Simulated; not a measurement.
# LiW3: from a guess to a relaxed structure, part 3 of 3

Where does this trial cell of LiW3 go when cell and atoms are let free?

DFT PBE, scalar-relativistic, plane waves, PAW. Earlier steps stand in the parts before.

## 4. Full relaxation

The end of the coarse run is made exact in the group found at a tolerance of 0.06 Å and reduced to its primitive cell.

input.yaml reads:

```yaml
crystal:
  lattice:
    - [2.9849749648, 0.0, 0.0]
    - [0.0, 2.9849749648, 0.0]
    - [0.0, 0.0, 9.0069958949]
  atoms:
    - { symbol: Li, position: [0.5, 0.5, 0.0] }
    - { symbol: W, position: [0.5, 0.5, 0.6827554121] }
    - { symbol: W, position: [0.5, 0.5, 0.3172445879] }
    - { symbol: W, position: [0.0, 0.0, 0.5] }
basis:
  ecutwfc: 420
kpoints:
  mp_grid: { grid: [16, 16, 6] }
hamiltonian:
  xc: pbe
scf:
  occupations: { method: gaussian, width: 0.1 }
output:
  forces: true
  stress: true
  eigenvalues: true
  write_density: true
  write_potential: true
  elf: true
  volumetric_format: npy
relax:
  adjacent_minimum: "off"
  f_tol: 0.01
  max_steps: 80
  cell: { stress_tol: 0.05 }
```

The run is started by

```console
$ dft run input.yaml --threads 1 --pin off --max-ram 2560MiB --backend cpu --events-out ev --progress --plain --runs-dir out
```

Output, cut to the lines that bear on the results:

```text
Warning: RAYON_NUM_THREADS=1 ignored (pool sized by the plan → 1); use --threads N
[...]
Pseudopotentials: kind: paw
Pseudopotential: Li, paw, valence charge 3, recommended cutoff 420 eV (normal), Li.paw
Pseudopotential: W, paw, valence charge 14, recommended cutoff 420 eV (normal), W.paw
Functional definition: PBE
[...]
Crystal: 4 atoms, lattice volume = 80.253 Å³
[...]
  cell:  # Å, volume = 80.8576 Å³
    - [2.9879183986599362, -6.663934699192329e-35, 0.0]
    - [-3.3319673495961643e-35, 2.9879183986599362, 0.0]
    - [0.0, 0.0, 9.056974120051796]
  atoms:
    - { symbol: Li, position: [0.49999999999999994, 0.49999999999999994, -9.629867140047515e-20] }
    - { symbol: W, position: [0.49999999999999994, 0.49999999999999994, 0.6809451315254027] }
    - { symbol: W, position: [0.49999999999999994, 0.49999999999999994, 0.31905486847459724] }
    - { symbol: W, position: [1.0635851825020418e-34, -1.4113926592444156e-35, 0.49999999999999994] }
```

It took 68 s on 1 thread of INTEL XEON PLATINUM 8581C at 2.10GHz (Emerald Rapids), shared host; peak memory 0.6 GiB.

Relaxation path:

| step | energy from step 1 (eV/cell) | largest force component (eV/Å) | pressure (GPa) | volume (Å³) |
| --- | --- | --- | --- | --- |
| 1 | 0.0000 | 0.0975 | -0.01 | 80.25 |
| 2 | -0.0001 | 0.1364 | 0.54 | 81.10 |
| 3 | -0.0017 | 0.0045 | -0.08 | 80.94 |
| 4 | -0.0018 | 0.0002 | 0.01 | 80.86 |
| 5 | -0.0019 | 0.0001 | 0.02 | 80.86 |

Step 1 is the start. Step 5 repeats the geometry before it on a plane-wave basis chosen anew for that cell, so its energy need not be comparable with the rows above.

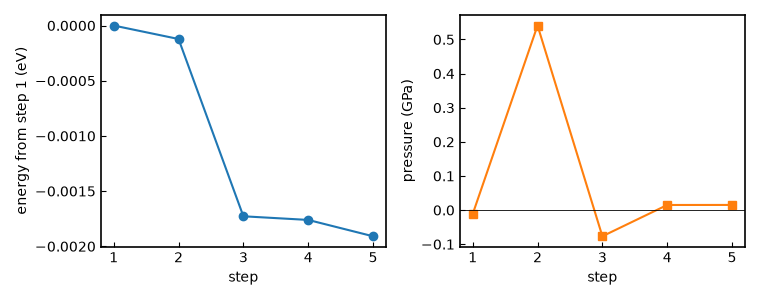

Energy and pressure along the relaxation.

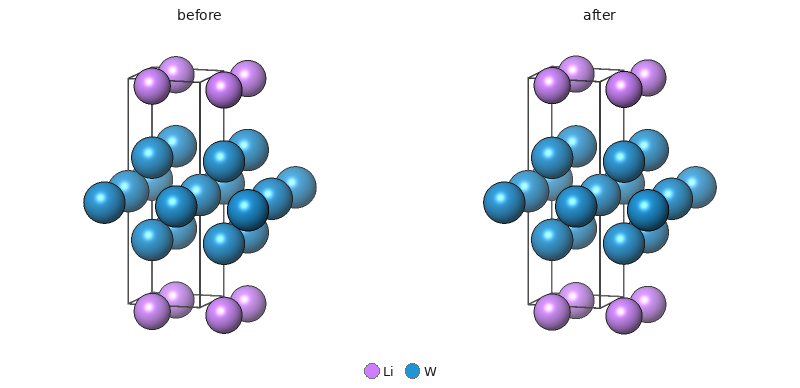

Before and after, at one scale. The change is too small to see at this scale.

|  | before | after | change |
| --- | --- | --- | --- |
| a (Å) | 2.985 | 2.988 | +0.1 % |
| b (Å) | 2.985 | 2.988 | +0.1 % |
| c (Å) | 9.007 | 9.057 | +0.6 % |
| volume (Å³/atom) | 20.06 | 20.21 | +0.8 % |
| shortest distance (Å) | 2.677 | 2.674 | -0.1 % |
| space group (0.01 Å) | P4/mmm | P4/mmm | same |

The run keeps the 16 symmetry operations of the start, so it could not have lowered the symmetry.

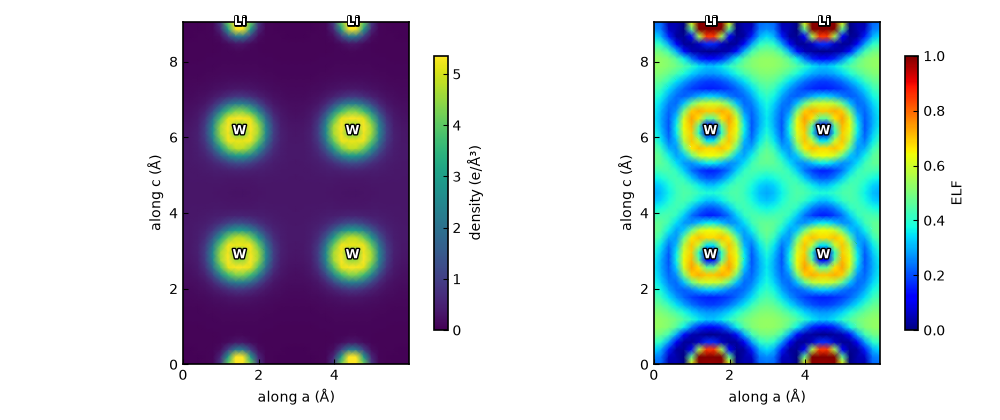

Density (left) and ELF (right) in a lattice plane of the grid's cell (edges 2.99 and 9.06 Å, at 0.500 of the third edge), which holds Li and W. Only atoms in the plane are labelled; the density scale stops at 5.36 e/Å³. Both are smooth fields of the valence electrons: close to the nuclei they are not physical.

The highest ELF values outside the cores: 0.53 between the atoms, 1.9 Å from Li.

## 5. Changing settings: ecutwfc 550 eV, xc_grid 2, pseudopotentials.kind nc

input.yaml reads:

```yaml
crystal:
  lattice:
    - [2.9879183987, 0.0, 0.0]
    - [0.0, 2.9879183987, 0.0]
    - [0.0, 0.0, 9.0569741201]
  atoms:
    - { symbol: Li, position: [0.5, 0.5, 0.0] }
    - { symbol: W, position: [0.5, 0.5, 0.6809451315] }
    - { symbol: W, position: [0.5, 0.5, 0.3190548685] }
    - { symbol: W, position: [0.0, 0.0, 0.5] }
basis:
  ecutwfc: "550 eV"
  xc_grid: 2
kpoints:
  mp_grid: { grid: [16, 16, 6] }
hamiltonian:
  xc: pbe
  pseudopotentials: { kind: nc }
scf:
  occupations: { method: gaussian, width: 0.1 }
output:
  forces: true
  eigenvalues: true
  stress: true
```

The run is started by

```console
$ dft run input.yaml --threads 1 --pin off --max-ram 2560MiB --backend cpu --events-out ev --progress --plain --runs-dir out
```

Output, cut to the lines that bear on the results:

```text
Warning: basis.ecutwfc = 550 eV is below the records' recommended 1034.032677 eV, and the density's cutoff is lower with it unless basis.ecutrho_ratio is high enough to keep the records' density cutoff: compare with a run at a higher cutoff
Warning: RAYON_NUM_THREADS=1 ignored (pool sized by the plan → 1); use --threads N
[...]
Pseudopotentials: kind: nc
Pseudopotential: Li, nc, valence charge 3, recommended cutoff 1034.032677 eV (normal), Li.nc.paw
[...]
Entropy (-TS):   -0.024288 eV (-6.072 meV/atom)
Fermi energy:    12.805979 eV
[...]
--- Forces (eV/Å), atoms counted from 1 ---
  atom   1  Li     0.00000000     0.00000000     0.00000000
  atom   2  W      0.00000000     0.00000000     0.02543829
  atom   3  W      0.00000000     0.00000000    -0.02543829
  atom   4  W     -0.00000000     0.00000000     0.00000000
[...]
--- Stress (GPa, compression-positive) ---
        0.179794       0.000000       0.000000
        0.000000       0.179794       0.000000
        0.000000       0.000000       0.166260
  P = ⅓ Tr σ = 0.1753 GPa (1.753 kbar)
--- Band table (eV; the first three rows and the last of 180) ---
[... band rows left out ...]
[...]
```

It took 15 s on 1 thread of INTEL XEON PLATINUM 8581C at 2.10GHz (Emerald Rapids), shared host; peak memory 0.58 GiB.

```tsv
run	ending	energy change	pressure (GPa)	gap (eV)	force (eV/Å)	cycles	time
step 4	converged	-	0.0	0.00	0.00	-	68 s
variant	converged	not comparable	0.2	0.00	0.03	9	15 s
```

Total energies don't compare across a change of potentials; the largest force goes from 0.00 to 0.03 eV/Å. The cutoff and numerical grids changed too. The cutoff is under what these potentials recommend, as the log warns, so basis error is mixed in.

## 6. Results

The summary covers parts 1 to 3. Changes of volume or cell count from the first structure of part 1.

| quantity | value |
| --- | --- |
| symmetry at the end (tolerance 0.05 Å) | space group P4/mmm (No. 123) |
| conventional cell | a = 2.988 Å, b = 2.988 Å, c = 9.057 Å, α = 90.00°, β = 90.00°, γ = 90.00° |
| volume | 20.21 Å³/atom |
| energy over the elements | +1.03 eV/atom |
| gap on the mesh | none (metal) |

**Reading.** The space group P4/mmm (No. 123) is kept, and the volume per atom grows by 33.5 % from the first guess. The formation energy is positive, so the separate elements lie lower. No finished test with a distortion of lower symmetry is shown, so the end may be a saddle point. The runs treat W without spin-orbit coupling. Where forces pass 15 eV/Å atoms stand far too close, the PAW spheres overlap strongly and those numbers are rough.
